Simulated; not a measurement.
**interstitial N in Si: molecular dynamics**

The plan is to see whether the interstitial stays in its void or moves on. The start is relaxed first. Runs: 150 steps of 1.5 fs under a Langevin thermostat at 1500 K; 70 steps of 1 fs under a Nosé-Hoover thermostat at 2100 K. The host cell (diamond) has 16 atoms; the extra atom is the last.

Method: DFT PBE, plane waves, PAW, scalar-relativistic, collinear spin.

1 further run of the same task is left out (it didn't finish).

## Step 1: The starting structure

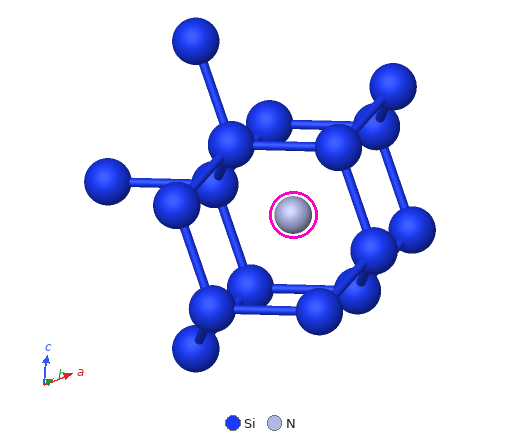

The starting structure, seen slightly off an axis (silicon blue, nitrogen light blue). Each atom of the cell is drawn once, at one copy chosen for all pictures, so bonds across the cell's faces may be missing. Ringed: N17.

As a file:

```
CELL_PARAMETERS angstrom
0.00000 5.43000 5.43000
5.43000 0.00000 5.43000
5.43000 5.43000 0.00000
ATOMIC_POSITIONS crystal
Si 0.00000 0.00000 0.00000
Si 0.12500 0.12500 0.12500
Si 0.00000 0.00000 0.50000
Si 0.12500 0.12500 0.62500
Si 0.00000 0.50000 0.00000
Si 0.12500 0.62500 0.12500
Si 0.00000 0.50000 0.50000
Si 0.12500 0.62500 0.62500
Si 0.50000 0.00000 0.00000
Si 0.62500 0.12500 0.12500
Si 0.50000 0.00000 0.50000
Si 0.62500 0.12500 0.62500
Si 0.50000 0.50000 0.00000
Si 0.62500 0.62500 0.12500
Si 0.50000 0.50000 0.50000
Si 0.62500 0.62500 0.62500
N 0.80801 0.31096 0.32253
```

## Step 2: Relaxing the start

Contents of input.yaml:

```yaml
accuracy: low
crystal:
  lattice:
    - [0.0, 5.43, 5.43]
    - [5.43, 0.0, 5.43]
    - [5.43, 5.43, 0.0]
  atoms:
    - { symbol: Si, position: [0.0, 0.0, 0.0] }
    - { symbol: Si, position: [0.125, 0.125, 0.125] }
    - { symbol: Si, position: [0.0, 0.0, 0.5] }
    - { symbol: Si, position: [0.125, 0.125, 0.625] }
    - { symbol: Si, position: [0.0, 0.5, 0.0] }
    - { symbol: Si, position: [0.125, 0.625, 0.125] }
    - { symbol: Si, position: [0.0, 0.5, 0.5] }
    - { symbol: Si, position: [0.125, 0.625, 0.625] }
    - { symbol: Si, position: [0.5, 0.0, 0.0] }
    - { symbol: Si, position: [0.625, 0.125, 0.125] }
    - { symbol: Si, position: [0.5, 0.0, 0.5] }
    - { symbol: Si, position: [0.625, 0.125, 0.625] }
    - { symbol: Si, position: [0.5, 0.5, 0.0] }
    - { symbol: Si, position: [0.625, 0.625, 0.125] }
    - { symbol: Si, position: [0.5, 0.5, 0.5] }
    - { symbol: Si, position: [0.625, 0.625, 0.625] }
    - { symbol: "N", position: [0.8080064, 0.3109638, 0.3225254], spin: 1.0 }
magnetization:
  spin_polarized: true
basis:
  ecutwfc: 420.0
kpoints:
  mp_grid: { grid: [2, 2, 2] }
hamiltonian:
  xc: pbe
  pseudopotentials: { kind: paw, paw: { folder: soft_1 } }
scf:
  occupations: { method: fermi_dirac, width: 0.05 }
  lower_state_search: "off"
relax:
  f_tol: 0.08
  max_steps: 25
  adjacent_minimum: "off"
```

On the command line:

```sh
$ dft run input.yaml --threads 1 --pin off --max-ram 3072MiB --backend cpu --events-out ev --progress --plain --runs-dir out
```

Standard output (excerpt; [...] marks lines left out):

```text
Warning: RAYON_NUM_THREADS=1 ignored (pool sized by the plan → 1); use --threads N
[...]
Pseudopotentials: kind: paw
Pseudopotential: Si, paw, valence charge 4, recommended cutoff 420 eV (normal), <dir>
Pseudopotential: N, paw, valence charge 5, recommended cutoff 420 eV (normal), <dir>
Functional definition: PBE
[...]
Crystal: 17 atoms, lattice volume = 320.206 Å³
Basis set: ecut = 420 eV, 6231 PW (Γ), exchange–correlation on 108×108×108 points (8 copies of the dense FFT grid, shifted against one another)
Bands: 52, of which v1, the nominal top of the filled ones, is band 35 counted from 1 (34 counted from 0)
Symmetry: 1 space group operations
Space group: P1 (ITA 1), of the structure as read, at distance tolerance 6.8e-5 Å
Magnetic group: BNS 1.1 (UNI 1), of the structure as read, at distance tolerance 6.8e-5 Å
k-points: 8
[...]
WARN: the starting moments were not kept: the SCF closed with an absolute magnetisation of 5.2e-4 μB, where they sum to 1 μB in size (1 site). That is at most 0.1 of that sum. Measured as dr2_m measures the in/out step, that magnetisation stands 6.3e-9 eV from none, at or under the [...]
relax step   1: F+E_penalty+E_count = -10552.70026396 eV  Δ(F+E_penalty+E_count) = +0.000e0 eV  max|allowed force component| = 4.906e-1 eV/Å  Δτ_max = 0.0000 Å  (13 SCF iters, dr2 threshold 1.00e-4 eV, accepted)
[...]
relax step   3: F+E_penalty+E_count = -10552.84179927 eV  Δ(F+E_penalty+E_count) = -5.965e-2 eV  max|allowed force component| = 6.032e-1 eV/Å  Δτ_max = 0.0575 Å  (7 SCF iters, dr2 threshold 7.47e-6 eV, accepted)
[...]
relax step   4: F+E_penalty+E_count = -10553.04232255 eV  Δ(F+E_penalty+E_count) = -2.005e-1 eV  max|allowed force component| = 9.778e-1 eV/Å  Δτ_max = 0.1944 Å  (7 SCF iters, dr2 threshold 1.00e-4 eV, accepted)
```

## Step 3: More of the same log: start relaxed

The log, continued:

```text
preconditioner: auto → Resta (q_TF=auto, 2.112 Å⁻¹)  ε∞=5.3  [insulator: Δε(μ)=0.154 eV  Ē_g=8.349 eV  σ=0.050 eV  W_gap=0.51  n_scr=58 (ndim 8)  ℏωp=17.2 eV  f_vac=0.000  D(μ)=3.89/eV (n_scr^D=14)  ε∞_Penn≈5.3]
spin=Collinear: Resta preconditioning applied to the charge; magnetization (m = ρ↑ − ρ↓) channel mixes plain (no charge-response kernel on spin).
the starting moments were not kept: the SCF closed with an absolute magnetisation of 1.3e-3 μB, where they sum to 1 μB in size (1 site). That is at most 0.1 of that sum. Measured as dr2_m measures the in/out step, that magnetisation stands 1.6e-7 eV from none, at or under the dr2_threshold of 1.0e-4 eV: it is no larger than a step whose dr2_m would equal this threshold.
relax step   5: F+E_penalty+E_count = -10553.25756999 eV  Δ(F+E_penalty+E_count) = -2.152e-1 eV  max|allowed force component| = 3.028e0 eV/Å  Δτ_max = 0.1984 Å  (7 SCF iters, dr2 threshold 1.00e-4 eV, accepted)
preconditioner: auto → Kerker (q_TF=auto, 2.112 Å⁻¹)  [metal: Δε(μ)=0.084 eV  Ē_g=8.345 eV  σ=0.050 eV  W_gap=0.36  n_scr=58 (ndim 8)  ℏωp=17.2 eV  f_vac=0.000  D(μ)=5.11/eV (n_scr^D=26)]
spin=Collinear: Kerker preconditioning applied to the charge; magnetization (m = ρ↑ − ρ↓) channel mixes plain (no charge-response kernel on spin).
the starting moments were not kept: the SCF closed with an absolute magnetisation of 1.4e-3 μB, where they sum to 1 μB in size (1 site). That is at most 0.1 of that sum. Measured as dr2_m measures the in/out step, that magnetisation stands 1.1e-7 eV from none, at or under the dr2_threshold of 1.0e-4 eV: it is no larger than a step whose dr2_m would equal this threshold.
relax step   6: F+E_penalty+E_count = -10553.65618692 eV  Δ(F+E_penalty+E_count) = -3.986e-1 eV  max|allowed force component| = 2.125e0 eV/Å  Δτ_max = 0.2000 Å  (7 SCF iters, dr2 threshold 1.00e-4 eV, accepted)
preconditioner: auto → Kerker (q_TF=auto, 2.112 Å⁻¹)  [metal: Δε(μ)=0.002 eV  Ē_g=8.340 eV  σ=0.050 eV  W_gap=0.01  n_scr=58 (ndim 8)  ℏωp=17.2 eV  f_vac=0.000  D(μ)=5.90/eV (n_scr^D=26)]
spin=Collinear: Kerker preconditioning applied to the charge; magnetization (m = ρ↑ − ρ↓) channel mixes plain (no charge-response kernel on spin).
the starting moments were not kept: the SCF closed with an absolute magnetisation of 3.9e-3 μB, where they sum to 1 μB in size (1 site). That is at most 0.1 of that sum. Measured as dr2_m measures the in/out step, that magnetisation stands 9.0e-7 eV from none, at or under the dr2_threshold of 1.0e-4 eV: it is no larger than a step whose dr2_m would equal this threshold.
relax step   7: F+E_penalty+E_count = -10553.89777171 eV  Δ(F+E_penalty+E_count) = -2.416e-1 eV  max|allowed force component| = 7.090e-1 eV/Å  Δτ_max = 0.2000 Å  (7 SCF iters, dr2 threshold 1.00e-4 eV, accepted)
preconditioner: auto → Kerker (q_TF=auto, 2.112 Å⁻¹)  [metal: Δε(μ)=0.007 eV  Ē_g=8.347 eV  σ=0.050 eV  W_gap=0.03  n_scr=58 (ndim 8)  ℏωp=17.2 eV  f_vac=0.000  D(μ)=3.94/eV (n_scr^D=14)]
spin=Collinear: Kerker preconditioning applied to the charge; magnetization (m = ρ↑ − ρ↓) channel mixes plain (no charge-response kernel on spin).
the starting moments were not kept: the SCF closed with an absolute magnetisation of 3.4e-4 μB, where they sum to 1 μB in size (1 site). That is at most 0.1 of that sum. Measured as dr2_m measures the in/out step, that magnetisation stands 5.4e-9 eV from none, at or under the dr2_threshold of 5.6e-5 eV: it is no larger than a step whose dr2_m would equal this threshold.
relax step   8: F+E_penalty+E_count = -10553.98828127 eV  Δ(F+E_penalty+E_count) = -9.051e-2 eV  max|allowed force component| = 4.298e-1 eV/Å  Δτ_max = 0.2000 Å  (7 SCF iters, dr2 threshold 5.60e-5 eV, accepted)
preconditioner: auto → Resta (q_TF=auto, 2.112 Å⁻¹)  ε∞=5.3  [insulator: Δε(μ)=0.229 eV  Ē_g=8.339 eV  σ=0.050 eV  W_gap=0.62  n_scr=58 (ndim 8)  ℏωp=17.2 eV  f_vac=0.000  D(μ)=3.80/eV (n_scr^D=14)  ε∞_Penn≈5.3]
spin=Collinear: Resta preconditioning applied to the charge; magnetization (m = ρ↑ − ρ↓) channel mixes plain (no charge-response kernel on spin).
the starting moments were not kept: the SCF closed with an absolute magnetisation of 1.1e-3 μB, where they sum to 1 μB in size (1 site). That is at most 0.1 of that sum. Measured as dr2_m measures the in/out step, that magnetisation stands 6.5e-8 eV from none, at or under the dr2_threshold of 2.1e-5 eV: it is no larger than a step whose dr2_m would equal this threshold.
relax step   9: F+E_penalty+E_count = -10554.02452888 eV  Δ(F+E_penalty+E_count) = -3.625e-2 eV  max|allowed force component| = 2.490e-1 eV/Å  Δτ_max = 0.1952 Å  (7 SCF iters, dr2 threshold 2.06e-5 eV, accepted)
preconditioner: auto → Kerker (q_TF=auto, 2.112 Å⁻¹)  [metal: Δε(μ)=0.077 eV  Ē_g=8.325 eV  σ=0.050 eV  W_gap=0.36  n_scr=58 (ndim 8)  ℏωp=17.2 eV  f_vac=0.000  D(μ)=3.70/eV (n_scr^D=14)]
spin=Collinear: Kerker preconditioning applied to the charge; magnetization (m = ρ↑ − ρ↓) channel mixes plain (no charge-response kernel on spin).
the starting moments were not kept: the SCF closed with an absolute magnetisation of 8.1e-5 μB, where they sum to 1 μB in size (1 site). That is at most 0.1 of that sum. Measured as dr2_m measures the in/out step, that magnetisation stands 8.6e-10 eV from none, at or under the dr2_threshold of 2.1e-5 eV: it is no larger than a step whose dr2_m would equal this threshold.
relax step  10: F+E_penalty+E_count = -10554.07422735 eV  Δ(F+E_penalty+E_count) = -4.970e-2 eV  max|allowed force component| = 3.488e-1 eV/Å  Δτ_max = 0.2000 Å  (7 SCF iters, dr2 threshold 2.08e-5 eV, accepted)
preconditioner: auto → Kerker (q_TF=auto, 2.112 Å⁻¹)  [metal: Δε(μ)=0.072 eV  Ē_g=8.300 eV  σ=0.050 eV  W_gap=0.35  n_scr=58 (ndim 8)  ℏωp=17.2 eV  f_vac=0.000  D(μ)=4.55/eV (n_scr^D=14)]
spin=Collinear: Kerker preconditioning applied to the charge; magnetization (m = ρ↑ − ρ↓) channel mixes plain (no charge-response kernel on spin).
the starting moments were not kept: the SCF closed with an absolute magnetisation of 3.0e-4 μB, where they sum to 1 μB in size (1 site). That is at most 0.1 of that sum. Measured as dr2_m measures the in/out step, that magnetisation stands 4.9e-9 eV from none, at or under the dr2_threshold of 4.1e-5 eV: it is no larger than a step whose dr2_m would equal this threshold.
relax step  11: F+E_penalty+E_count = -10554.09903494 eV  Δ(F+E_penalty+E_count) = -2.481e-2 eV  max|allowed force component| = 4.152e-1 eV/Å  Δτ_max = 0.1947 Å  (7 SCF iters, dr2 threshold 4.08e-5 eV, accepted)
preconditioner: auto → Resta (q_TF=auto, 2.112 Å⁻¹)  ε∞=5.3  [insulator: Δε(μ)=0.118 eV  Ē_g=8.314 eV  σ=0.050 eV  W_gap=0.53  n_scr=58 (ndim 8)  ℏωp=17.2 eV  f_vac=0.000  D(μ)=3.72/eV (n_scr^D=14)  ε∞_Penn≈5.3]
spin=Collinear: Resta preconditioning applied to the charge; magnetization (m = ρ↑ − ρ↓) channel mixes plain (no charge-response kernel on spin).
the starting moments were not kept: the SCF closed with an absolute magnetisation of 3.9e-4 μB, where they sum to 1 μB in size (1 site). That is at most 0.1 of that sum. Measured as dr2_m measures the in/out step, that magnetisation stands 7.3e-9 eV from none, at or under the dr2_threshold of 1.0e-4 eV: it is no larger than a step whose dr2_m would equal this threshold.
relax step  12: F+E_penalty+E_count = -10554.13154241 eV  Δ(F+E_penalty+E_count) = -3.251e-2 eV  max|allowed force component| = 3.886e-1 eV/Å  Δτ_max = 0.0551 Å  (6 SCF iters, dr2 threshold 1.00e-4 eV, accepted)
preconditioner: auto → Kerker (q_TF=auto, 2.112 Å⁻¹)  [metal: Δε(μ)=0.150 eV  Ē_g=8.319 eV  σ=0.050 eV  W_gap=0.46  n_scr=58 (ndim 8)  ℏωp=17.2 eV  f_vac=0.000  D(μ)=3.42/eV (n_scr^D=14)]
spin=Collinear: Kerker preconditioning applied to the charge; magnetization (m = ρ↑ − ρ↓) channel mixes plain (no charge-response kernel on spin).
the starting moments were not kept: the SCF closed with an absolute magnetisation of 2.1e-4 μB, where they sum to 1 μB in size (1 site). That is at most 0.1 of that sum. Measured as dr2_m measures the in/out step, that magnetisation stands 2.8e-9 eV from none, at or under the dr2_threshold of 1.0e-4 eV: it is no larger than a step whose dr2_m would equal this threshold.
relax step  13: F+E_penalty+E_count = -10554.15383870 eV  Δ(F+E_penalty+E_count) = -2.230e-2 eV  max|allowed force component| = 1.313e-1 eV/Å  Δτ_max = 0.0709 Å  (5 SCF iters, dr2 threshold 1.00e-4 eV, accepted)
preconditioner: auto → Kerker (q_TF=auto, 2.112 Å⁻¹)  [metal: Δε(μ)=0.181 eV  Ē_g=8.328 eV  σ=0.050 eV  W_gap=0.48  n_scr=58 (ndim 8)  ℏωp=17.2 eV  f_vac=0.000  D(μ)=3.24/eV (n_scr^D=14)]
spin=Collinear: Kerker preconditioning applied to the charge; magnetization (m = ρ↑ − ρ↓) channel mixes plain (no charge-response kernel on spin).
the starting moments were not kept: the SCF closed with an absolute magnetisation of 6.0e-5 μB, where they sum to 1 μB in size (1 site). That is at most 0.1 of that sum. Measured as dr2_m measures the in/out step, that magnetisation stands 2.1e-10 eV from none, at or under the dr2_threshold of 1.0e-7 eV: it is no larger than a step whose dr2_m would equal this threshold.
relax step  14: F+E_penalty+E_count = -10554.15866094 eV  Δ(F+E_penalty+E_count) = -4.822e-3 eV  max|allowed force component| = 6.667e-2 eV/Å  Δτ_max = 0.0678 Å  (9 SCF iters, accepted)
Magnetization: 0.0000 μB (34.5000 up, 34.5000 down)
Absolute magnetization: 0.0001 μB (∫|ρ↑−ρ↓|, with the PAW one-centre terms)
Spin contamination: 0.0000 ħ² per cell (⟨S²⟩ above its minimum at these occupations)
Per-site moments (μB) at R_I (Å): [(1.001136783647252e-7, 0.9669979706339037), (8.907546869887927e-8, 0.9504938905810395), (3.308527764444554e-7, 0.7564228670323452), (5.97286537641646e-7, 0.9596262980494173), (1.9965868517794484e-7, 0.968447031784814), (1.5459192091134328e-7, 0.9679167788313741), (-9.928276069841912e-8, 0.9658059476140761), (2.1075169924914345e-6, 0.9658059476140761), (8.798766062539174e-7, 0.9377282290005872), (-4.8698042586914434e-8, 0.965981256243881), (6.588084858576857e-7, 0.9522962986548815), (2.8280233064613788e-6, 0.7108149300853016), (6.882991887622736e-8, 0.9679167788313741), (9.730480593302325e-7, 0.9525362491397967), (1.4189804327450286e-6, 0.7308584473441964), (3.402281682312134e-7, 0.9488938841191895), (2.650119377795709e-6, 0.7108149300853016)]
Free energy (F): -10554.158661 eV
[...]
Harris-Foulkes:  -10554.158661 eV  (|F-HF|=1.53e-10)
Internal energy: -10554.133160 eV  (E = F + TS)
E sigma→0 (E₀):  -10554.145910 eV
Entropy (-TS):   -0.025501 eV (-1.500 meV/atom)
Fermi energy:    6.655459 eV
--- Per-component energies (eV) ---
  E_band       = 77.765204
  E_kinetic    = 789.350488
  E_local      = -752.059155  (includes V_loc(G=0)·N_el)
  E_nonlocal   = 399.756114
  E_hartree    = 264.249153
  E_xc         = -964.251688
  E_vxc        = -841.356460  (∫ρ·V_xc dr)
  E_paw        = -8313.867133  (= ΣΔE_a)
  E_vpaw       = -46.425622  (= ΣTr[D̂ρ^β])
  E_aug_tail   = 0.001466  (compensation charges beyond the density's cutoff)
  E_ewald      = -1977.312405
  E_smearing   = -0.025501  (= −TS)
  E_closure    = 0.000000  (closes the sum)
  Σ components = -10554.158661   (vs F -10554.158661, Δ=0.00e0)
--- Forces (eV/Å), atoms counted from 1 ---
  atom   1  Si     0.01090433    -0.00020267     0.00884751
  atom   2  Si     0.00391692    -0.00172171    -0.01673970
  atom   3  Si    -0.03392370    -0.02306159    -0.03221524
  atom   4  Si     0.02928659    -0.01040847    -0.06666694
  atom   5  Si     0.01336890     0.04194913    -0.03543290
  atom   6  Si    -0.00406502    -0.01518358     0.04233491
  atom   7  Si    -0.05565766    -0.03834332    -0.01126038
  atom   8  Si     0.05281804     0.02424942     0.05940685
  atom   9  Si     0.03113812     0.00545116     0.01835725
  atom  10  Si    -0.01639282    -0.02499109     0.03789187
  atom  11  Si     0.04571153     0.04477930     0.05596987
  atom  12  Si    -0.01591109     0.01302918    -0.05346683
  atom  13  Si     0.00104850     0.00289420    -0.00329540
  atom  14  Si    -0.06394092    -0.02982922     0.02046050
  atom  15  Si     0.01894203     0.05725514    -0.05050269
  atom  16  Si     0.04842410    -0.02255179    -0.02614973
  atom  17  N     -0.06565944    -0.02331723     0.05245899
  max |Σ_I F_I| component: 8.42e-6 eV/Å
--- Relaxed structure (14 steps of the walk, 14 accepted, 0 SCFs on fresh bases) ---
  F+E_penalty+E_count = -10554.15866094 eV   max|allowed force component| = 6.667e-2 eV/Å
  atoms:
    - { symbol: Si, position: [0.0031779466320753054, 0.007652777674759714, -0.0047497419064775875] }
    - { symbol: Si, position: [0.12866784975638634, 0.15467192901012017, 0.0955215076540023] }
    - { symbol: Si, position: [-0.013175663026076406, 0.052692318913586125, 0.4659265390403643] }
    - { symbol: Si, position: [0.11502954843662355, 0.13951111313338777, 0.6210818497117507] }
    - { symbol: Si, position: [0.01308004488284592, 0.5303033004355677, -0.04027814064445995] }
    - { symbol: Si, position: [0.1312356688838301, 0.6331793765257041, 0.1126422731749761] }
    - { symbol: Si, position: [0.010919837176006142, 0.51353899117458, 0.48797225059333244] }
    - { symbol: Si, position: [0.1483871435239339, 0.6516719941603707, 0.584657541960629] }
    - { symbol: Si, position: [0.4931585072879415, 0.01640847849844221, 0.01786519226261879] }
    - { symbol: Si, position: [0.6296154040233877, 0.13137066452173157, 0.13969103841639674] }
    - { symbol: Si, position: [0.482561375174568, -0.029084623557793815, 0.5102332511642144] }
    - { symbol: Si, position: [0.6258956745791573, 0.02139453897139537, 0.6768440047072151] }
    - { symbol: Si, position: [0.505319051171098, 0.5057099512338271, -0.0022942966938027665] }
    - { symbol: Si, position: [0.6388083430122694, 0.6493502082786385, 0.09506455037878037] }
    - { symbol: Si, position: [0.543754458633976, 0.49716205333592667, 0.46167521972655523] }
    - { symbol: Si, position: [0.6386489356096607, 0.6045875779128695, 0.623627738186767] }
    - { symbol: N, position: [0.7129222742423176, 0.2308431497768867, 0.477044622267138] }
```

It took 2.7 min on 1 thread of Arm Neoverse V2, shared host; peak memory 0.66 GiB.

The steps of the relaxation:

| step | energy from step 1 (eV/cell) | largest force component (eV/Å) |
| --- | --- | --- |
| 1 | 0.0000 | 0.4906 |
| 2 | -0.0819 | 0.3458 |
| 3 | -0.1415 | 0.6032 |
| 4 | -0.3421 | 0.9778 |
| 5 | -0.5573 | 3.0276 |
| 6 | -0.9559 | 2.1246 |
| 7 | -1.1975 | 0.7090 |
| 8 | -1.2880 | 0.4298 |
| 9 | -1.3243 | 0.2490 |
| 10 | -1.3740 | 0.3488 |
| 11 | -1.3988 | 0.4152 |
| 12 | -1.4313 | 0.3886 |
| 13 | -1.4536 | 0.1313 |
| 14 | -1.4584 | 0.0667 |

Step 1 is the start.

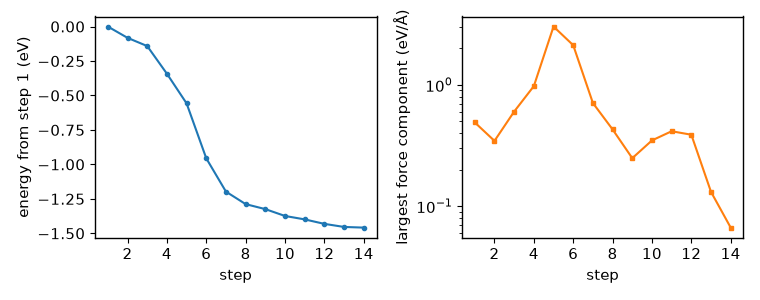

Energy and largest force along the relaxation.

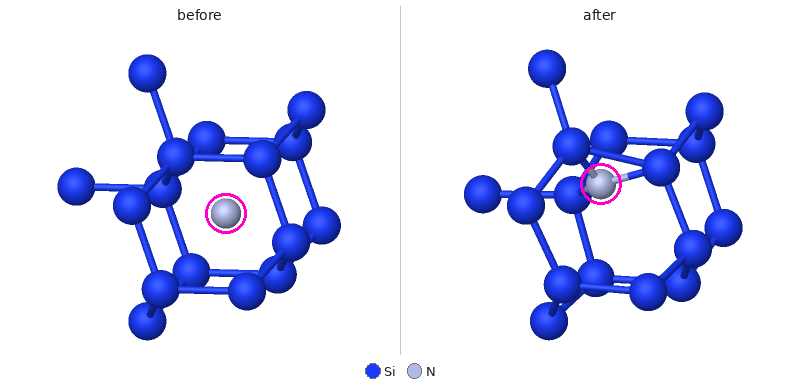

Before and after, at one scale. Each atom of the cell is drawn once, at one copy chosen for all pictures, so bonds across the cell's faces may be missing.

The atom that moved most is N17, by 1.08 Å.

## Step 4: Run 1

150 steps of 1.5 fs under a Langevin thermostat at 1500 K, from the relaxed start.

Contents of input.yaml:

```yaml
accuracy: low
crystal:
  lattice:
    - [0.0, 5.43, 5.43]
    - [5.43, 0.0, 5.43]
    - [5.43, 5.43, 0.0]
  atoms:
    - { symbol: Si, position: [0.00317795, 0.00765278, -0.00474974] }
    - { symbol: Si, position: [0.12866785, 0.15467193, 0.09552151] }
    - { symbol: Si, position: [-0.01317566, 0.05269232, 0.46592654] }
    - { symbol: Si, position: [0.11502955, 0.13951111, 0.62108185] }
    - { symbol: Si, position: [0.01308004, 0.5303033, -0.04027814] }
    - { symbol: Si, position: [0.13123567, 0.63317938, 0.11264227] }
    - { symbol: Si, position: [0.01091984, 0.51353899, 0.48797225] }
    - { symbol: Si, position: [0.14838714, 0.65167199, 0.58465754] }
    - { symbol: Si, position: [0.49315851, 0.01640848, 0.01786519] }
    - { symbol: Si, position: [0.6296154, 0.13137066, 0.13969104] }
    - { symbol: Si, position: [0.48256138, -0.02908462, 0.51023325] }
    - { symbol: Si, position: [0.62589567, 0.02139454, 0.676844] }
    - { symbol: Si, position: [0.50531905, 0.50570995, -0.0022943] }
    - { symbol: Si, position: [0.63880834, 0.64935021, 0.09506455] }
    - { symbol: Si, position: [0.54375446, 0.49716205, 0.46167522] }
    - { symbol: Si, position: [0.63864894, 0.60458758, 0.62362774] }
    - { symbol: "N", position: [0.71292227, 0.23084315, 0.47704462] }
magnetization:
  spin_polarized: true
basis:
  ecutwfc: 420.0
kpoints:
  mp_grid: { grid: [2, 2, 2] }
hamiltonian:
  xc: pbe
  pseudopotentials: { kind: paw, paw: { folder: soft_1 } }
scf:
  occupations: { method: fermi_dirac, width: 0.05 }
  lower_state_search: "off"
md:
  timestep: 1.5
  n_steps: 150
  ensemble: nvt_langevin
  temperature: 1500.0
  initial_velocities: maxwell_boltzmann
  seed: 396654
  friction: 0.005
```

On the command line:

```sh
$ dft run input.yaml --threads 1 --pin off --max-ram 3072MiB --backend cpu --events-out ev --progress --plain --runs-dir out
```

Standard output (excerpt; [...] marks lines left out):

```text
Warning: md: disabling space-group detection — thermal motion breaks the input geometry's symmetry, so no spatial operation reduces the k-mesh or symmetrises the density; time reversal is kept, so that k and −k are solved as one point where they differ and the mesh holds both, and exact [...]
Warning: RAYON_NUM_THREADS=1 ignored (pool sized by the plan → 1); use --threads N
[...]
[... 4 set-up lines as earlier in the session ...]
[...]
md step     2: t =     3.00 fs  T =  1239.9 K  F+E_penalty+E_count = -10554.02509034 eV  E_kin = 2.724673 eV  (7 SCF iters)
[...]
md step     4: t =     6.00 fs  T =  1047.8 K  F+E_penalty+E_count = -10553.69829968 eV  E_kin = 2.302390 eV  (7 SCF iters)
[...]
md step     6: t =     9.00 fs  T =   808.1 K  F+E_penalty+E_count = -10553.27216428 eV  E_kin = 1.775779 eV  (6 SCF iters)
[...]
md step     8: t =    12.00 fs  T =   675.6 K  F+E_penalty+E_count = -10552.84291920 eV  E_kin = 1.484652 eV  (6 SCF iters)
md step     9: t =    13.50 fs  T =   613.8 K  F+E_penalty+E_count = -10552.65081882 eV  E_kin = 1.348725 eV  (6 SCF iters)
```

(Part 1 of 3 ends here.)
